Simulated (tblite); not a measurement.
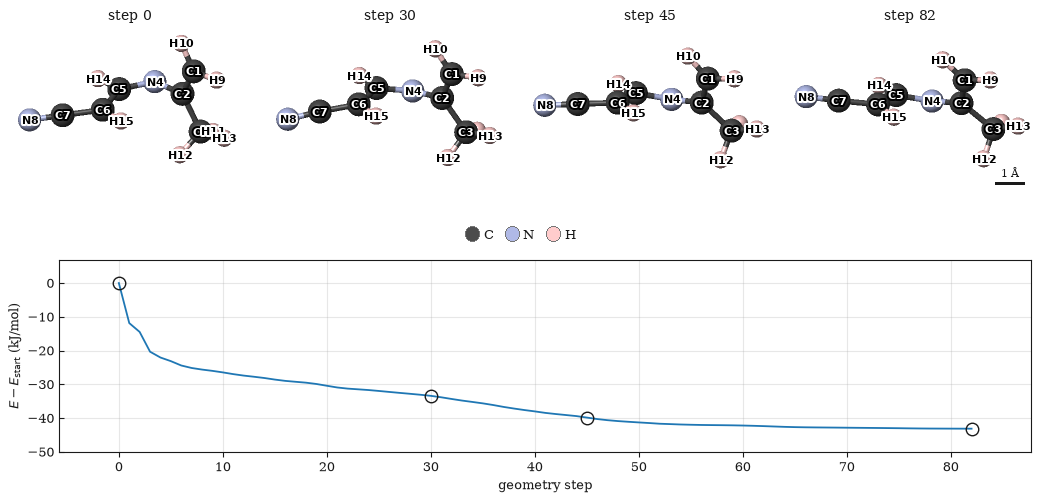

Frames of a relaxation of C$_{6}$H$_{7}$N$_{2}$ (multiplicity 2), marked on the history of the run. The picture is a ball-and-stick view, seen at a tilt.

Computed with GFN2-xTB geometry optimisation, gas phase in tblite. 

Q: What happens along the run?

A: Over 82 geometry steps the energy falls by 43.1 kJ/mol. The largest move after the best rigid fit is that of H10, 0.88 Å. Largest moves by element: H 0.88 Å, N 0.84 Å, C 0.55 Å. Among the contacts that change: C5–C6 1.464 → 1.385 Å, C6–C7 1.417 → 1.386 Å, C2–N4 1.371 → 1.341 Å, C5–H14 1.115 → 1.086 Å. Bond angles that change, for instance: C2–N4–C5 118.5° → 127.4°, C6–C5–H14 114.7° → 118.4°, N4–C5–C6 129.9° → 126.1°. Among other motions, groups turn about C2–N4 by about 55°, N4–C5 by about 25°. From step 0 to 30: N4 moves most (0.34 Å), energy −33.4 kJ/mol. From step 30 to 45: N8 moves most (0.51 Å), energy −6.44 kJ/mol. From step 45 to 82: N8 moves most (0.40 Å), energy −3.29 kJ/mol.

Timing: the GFN2-xTB geometry optimisation behind this (15 atoms in its input) took 0.39 s (wall time) on one thread of Arm Neoverse V2, with a peak memory of 0.18 GiB. The host was shared, so the time is rough.
